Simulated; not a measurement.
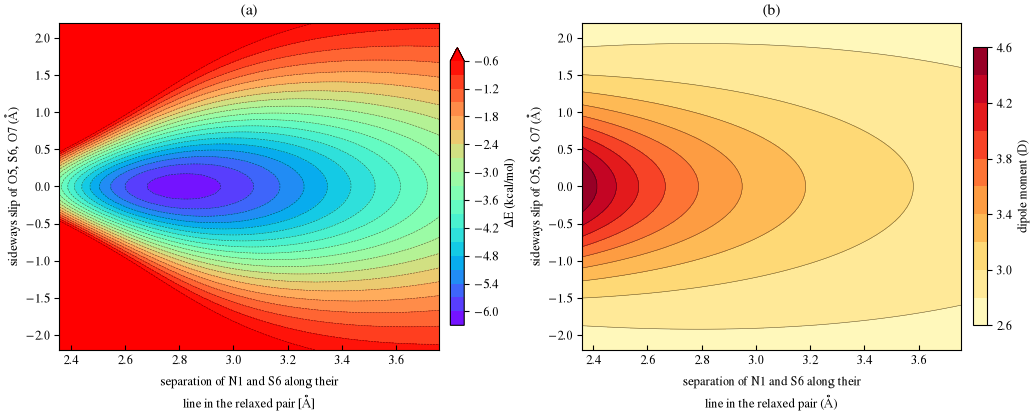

The pair H₃N···O₂S. The first coordinate is: separation of N1 and S6 along their line in the relaxed pair; the second: sideways slip of O5, S6, O7. Nothing is relaxed (both partners rigid). The grid has 15 × 15 points. Points are written as (first, second). Energies: kcal/mol, counted from the two partners far apart, frozen as in the relaxed pair, each in its own basis (no counterpoise correction). Level of theory: RHF/def2-SVPD.

Panel (a) is the energy; panel (b) is the computed dipole moment, in D.

In the figure: filled contours, one colour for all values above the top of the scale. Between grid points the surface is interpolated.

Q: How does the dipole moment vary over the map, and what is it at the lowest grid point?

A: Leaving out the highest fifth of the energies, it runs from 2.73 D at (2.689 Å, −2.200 Å) to 4.58 D at (2.358 Å, 0.000 Å). At the lowest grid point, (2.785 Å, 0.000 Å), it is 3.60 D.

```csv
"second ↓, first →",2.358,2.392,2.449,2.520,2.600,2.689,2.785,2.888,2.997,3.112,3.232,3.356,3.486,3.620,3.758
2.200,2.70,2.71,2.71,2.72,2.73,2.73,2.74,2.74,2.74,2.75,2.75,2.74,2.74,2.74,2.73
1.886,2.80,2.80,2.80,2.81,2.81,2.81,2.81,2.81,2.81,2.80,2.80,2.79,2.78,2.77,2.77
1.571,2.95,2.95,2.95,2.94,2.93,2.92,2.91,2.90,2.89,2.87,2.86,2.84,2.83,2.82,2.80
1.257,3.22,3.20,3.18,3.15,3.11,3.08,3.05,3.02,2.99,2.96,2.93,2.91,2.88,2.86,2.84
0.943,3.61,3.57,3.50,3.43,3.36,3.29,3.22,3.16,3.11,3.06,3.01,2.98,2.94,2.91,2.88
0.629,4.07,3.99,3.88,3.75,3.63,3.51,3.41,3.31,3.23,3.15,3.09,3.04,2.99,2.95,2.91
0.314,4.44,4.34,4.18,4.01,3.85,3.69,3.55,3.43,3.32,3.23,3.15,3.08,3.02,2.98,2.93
0.000,4.58,4.47,4.30,4.11,3.93,3.76,3.60,3.47,3.35,3.25,3.17,3.10,3.04,2.99,2.94
−0.314,4.44,4.34,4.18,4.01,3.85,3.69,3.55,3.43,3.32,3.23,3.15,3.08,3.02,2.98,2.93
−0.629,4.07,3.99,3.88,3.75,3.63,3.51,3.41,3.31,3.23,3.15,3.09,3.04,2.99,2.95,2.91
−0.943,3.61,3.57,3.50,3.43,3.36,3.29,3.22,3.16,3.11,3.06,3.01,2.98,2.94,2.91,2.88
−1.257,3.22,3.20,3.18,3.15,3.11,3.08,3.05,3.02,2.99,2.96,2.93,2.91,2.88,2.86,2.84
−1.571,2.95,2.95,2.95,2.94,2.93,2.92,2.91,2.90,2.89,2.87,2.86,2.84,2.83,2.82,2.80
−1.886,2.80,2.80,2.80,2.81,2.81,2.81,2.81,2.81,2.81,2.80,2.80,2.79,2.78,2.77,2.77
−2.200,2.70,2.71,2.71,2.72,2.73,2.73,2.74,2.74,2.74,2.75,2.75,2.74,2.74,2.74,2.73
```

The run behind this (7 atoms in its input) took 16 min of wall time on one thread of Arm Neoverse N1. Launch command: `dft run input.yaml --threads 1 --pin off --max-ram 2560MiB --backend cpu --events-out ev --progress --plain --runs-dir out`. The host was shared, and the program was a development build.
